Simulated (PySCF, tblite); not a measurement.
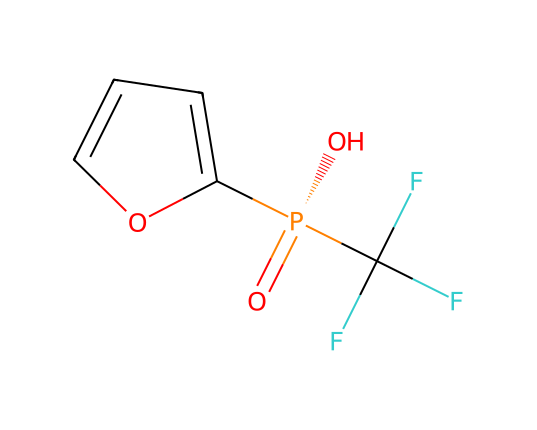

2D structure.

Give its SMILES.

Answer. O=[P@@](O)(c1ccco1)C(F)(F)F

What is the molecular formula?

Answer. C5H4F3O3P.

An optimisation with GFN2-xTB gave a structure of which point group?

Answer. C1.

The parts below concern this one geometry. Atoms keep their numbers from picture to picture. The computed structure is the end point of a GFN2-xTB optimisation. A GFN2-xTB frequency run at this geometry shows a minimum.

Shape

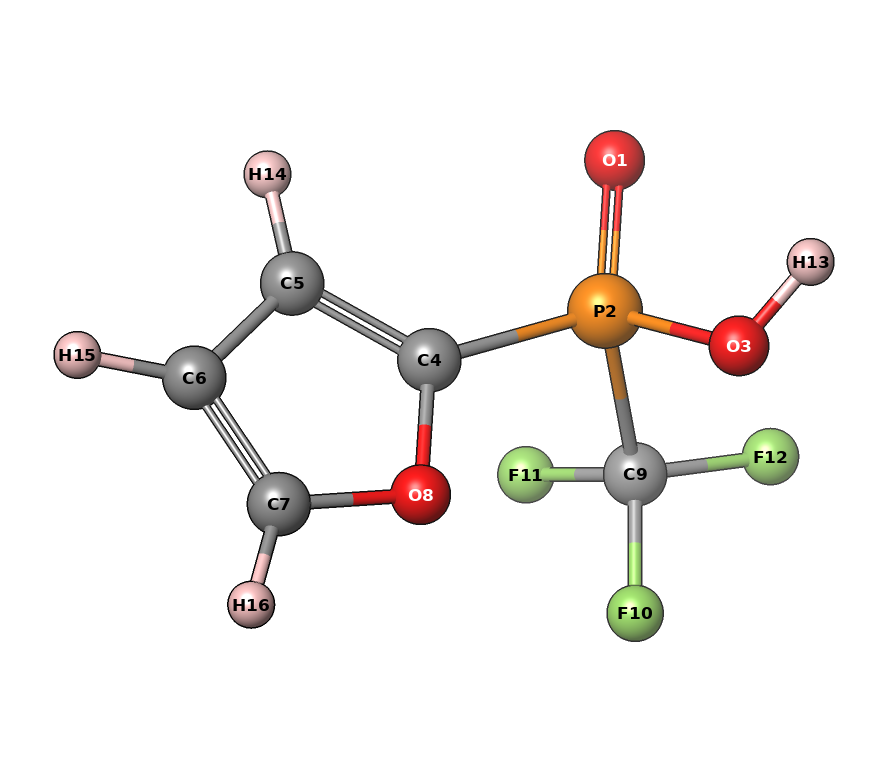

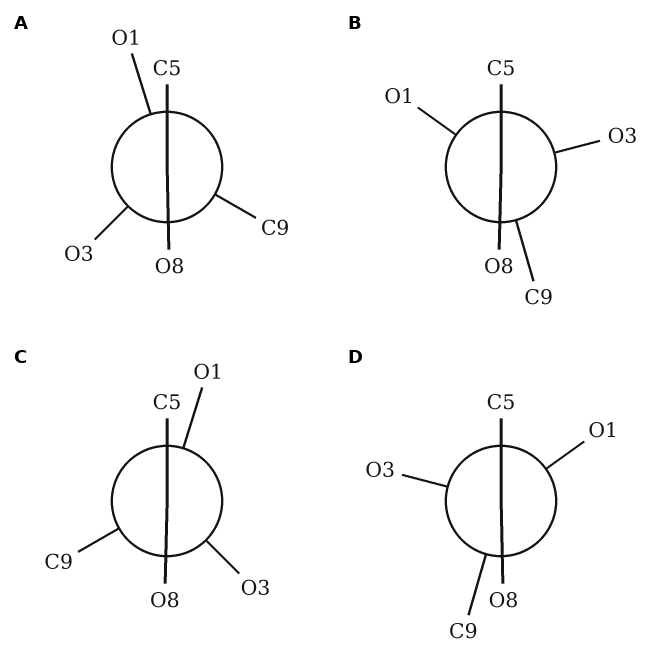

Depth is shown by fading: the farther an atom, the more it takes the colour of the background. Bonds that would overlap in a projection are set slightly apart. A GFN2-xTB frequency run at this geometry shows a minimum.

Which Newman projection shows the view along C4–P2, with C4 in front?

Answer. C. The torsion angle O8–C4–P2–O3 is −46°, synclinal (gauche).

NMR shielding

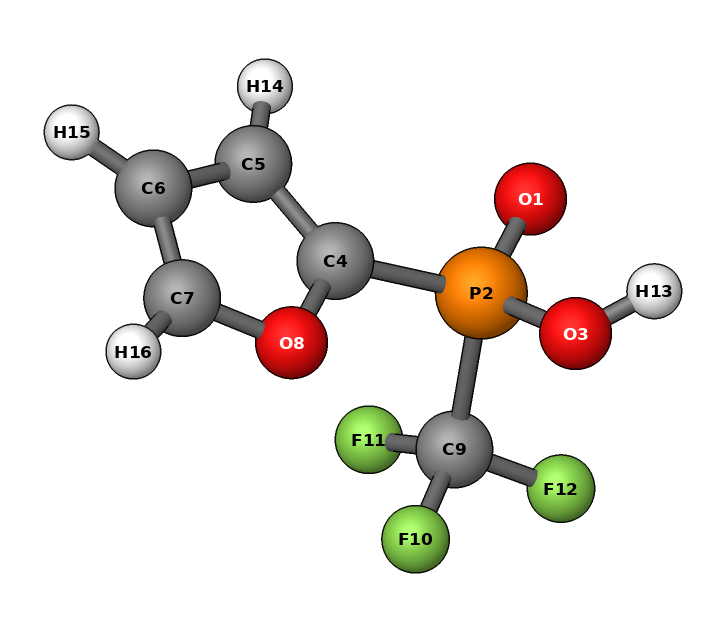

A GFN2-xTB frequency run at this geometry shows a minimum. Level of theory: GIAO PBE0/pcSseg-1 NMR shielding, non-relativistic, gas phase (PySCF 2.14.0). Principal shieldings σ11 ≤ σ22 ≤ σ33, span Ω = σ33 − σ11, skew κ = 3(σiso − σ22)/Ω.

Give the shielding tensors of the P atoms.

| atom | σ11 | σ22 | σ33 | σiso | Ω | κ |
| --- | --- | --- | --- | --- | --- | --- |
| P2 | 222.2 | 264.1 | 482.4 | 322.9 | 260.1 | 0.68 |

Shieldings and span in ppm.

Charges

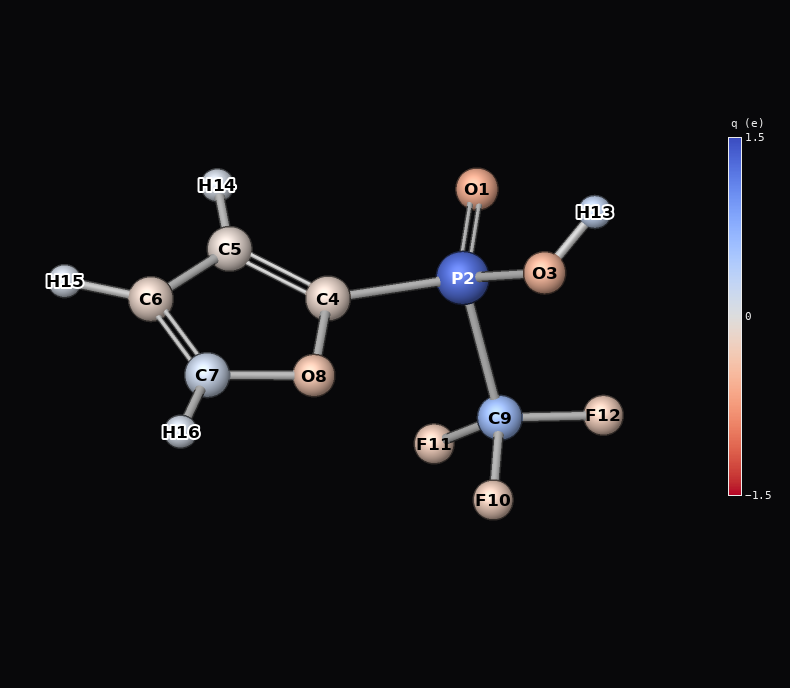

Atoms are coloured by their Mulliken charges. A GFN2-xTB frequency run at this geometry shows a minimum. Level of theory: PBE0/pcSseg-1, gas phase (PySCF 2.14.0).

Which atom carries the highest charge (most positive or least negative)?

Answer. P2 (1.24 e).

And the lowest?

Answer. O1 (−0.56 e).

Give the Mulliken charges atom by atom.

```tsv
atom	value (e)
O1	−0.56
P2	1.24
O3	−0.49
C4	−0.15
C5	−0.10
C6	−0.15
C7	0.18
O8	−0.35
C9	0.57
F10	−0.25
F11	−0.26
F12	−0.26
H13	0.27
H14	0.10
H15	0.11
H16	0.12
```

Quadrupole coupling

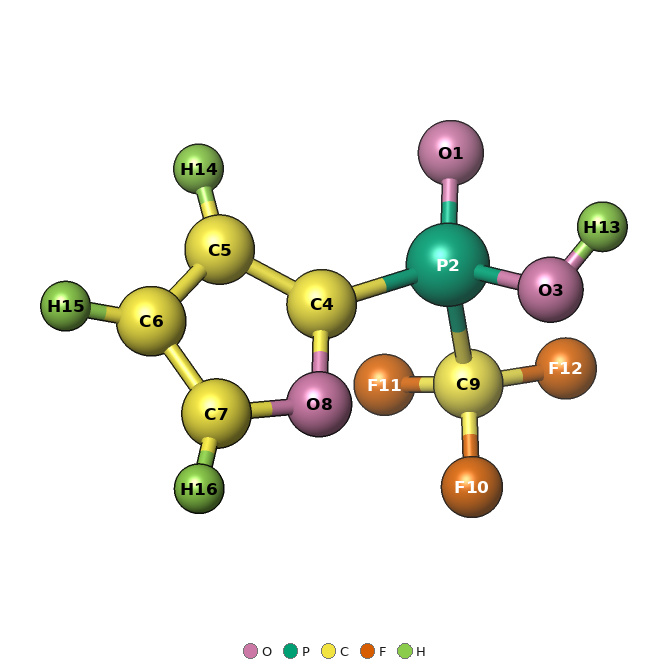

A GFN2-xTB frequency run at this geometry shows a minimum. Electric field gradients from the ground-state density, PBE0/pcSseg-1 (PySCF 2.14.0), non-relativistic apart from any core potentials.

Give the largest field-gradient component, the quadrupole coupling constant and the asymmetry for 17O at O1 (Q = −25.6 mb), 17O at O3 (Q = −25.6 mb), 17O at O8 (Q = −25.6 mb), 2H at H13 (Q = 2.86 mb), 2H at H14 (Q = 2.86 mb).

```csv
atom,V_zz (a.u.),e²qQ/h (MHz),η
O1,0.779,−4.69,0.14
O3,1.547,−9.31,0.74
O8,1.452,−8.73,0.04
H13,0.473,0.318,0.09
H14,0.345,0.232,0.05
```

Electronic properties

A GFN2-xTB frequency run at this geometry shows a minimum. Level of theory: PBE0/pcSseg-1, gas phase (PySCF 2.14.0).

Give the HOMO energy (Kohn–Sham orbital) at this level.

Answer. −7.64 eV.

What is the LUMO energy (Kohn–Sham orbital)?

Answer. −1.17 eV.

What is the dipole moment?

Answer. 3.73 D.

Mulliken values depend strongly on the basis set and can even reverse the polarity of a bond. The geometry is semi-empirical. Around P such bond lengths and angles can be off by a tenth of an ångström or more and by several degrees, and values that hang on the shape move with them.

One of the runs behind this, the PBE0/pcSseg-1 NMR shielding run (16 atoms in its input), needed 2.4 min (wall time) on one thread (processor not recorded).
